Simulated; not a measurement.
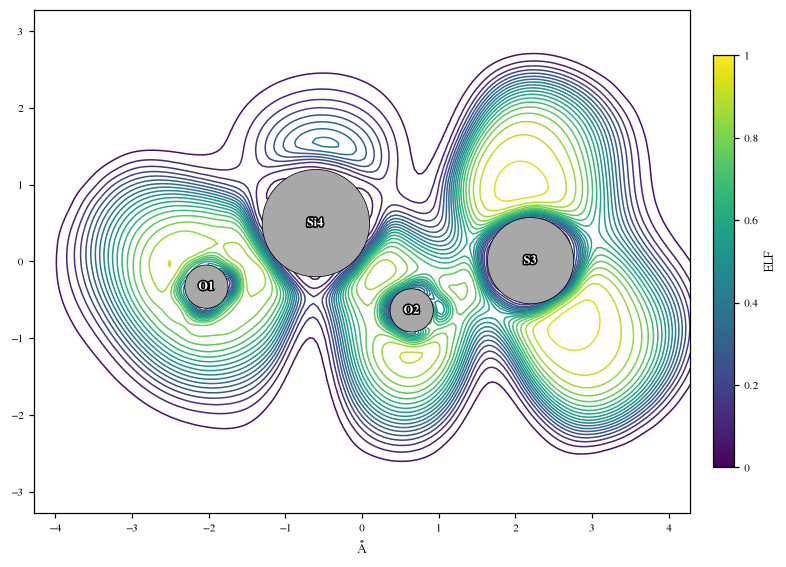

The picture shows: H4O2SSi. ELF on the plane of atoms S3, O2 and Si4. Grey discs cover the atomic cores.

Geometry: PBE0-D3(BJ)/def2-SVP.

Computed with isolated molecule in a Gaussian basis; Kohn-Sham density functional theory, functional PBE0.

```yaml
atoms:
  - { symbol: O, position_ang: [-1.3345, 1.9818, -2.1687] }
  - { symbol: O, position_ang: [-1.2929, -0.4177, -0.9464] }
  - { symbol: S, position_ang: [-0.5548, -1.8962, -0.6464] }
  - { symbol: Si, position_ang: [-0.4440, 0.6051, -1.9881] }
  - { symbol: H, position_ang: [-2.1964, 1.8987, -2.5871] }
  - { symbol: H, position_ang: [0.8430, 1.0121, -1.3691] }
  - { symbol: H, position_ang: [-0.2406, -0.1140, -3.2786] }
  - { symbol: H, position_ang: [0.1525, -1.5274, 0.4521] }
```

> Describe what can be read from this map.

- The section cuts through O, S and Si sites.
- Si–O (1.65 Å): the ELF peaks at about 0.85 between the atoms; a shared but strongly polarised pair.
- S–O (1.68 Å): the ELF peaks at about 0.80 between the atoms, as expected for a shared but strongly polarised pair.
- The ELF also peaks beside O2, S3 and O1, away from the bonds: lone-pair regions.

Timing: the run behind this (8 atoms in its input) took 6.6 s (wall time) on 2 threads of Arm Neoverse V1. The command was `dft run input.yaml --threads 2 --pin off --max-ram 4350MiB --events-out events.jsonl --progress --plain --runs-dir runs`. The host was shared, and the program was a development build.
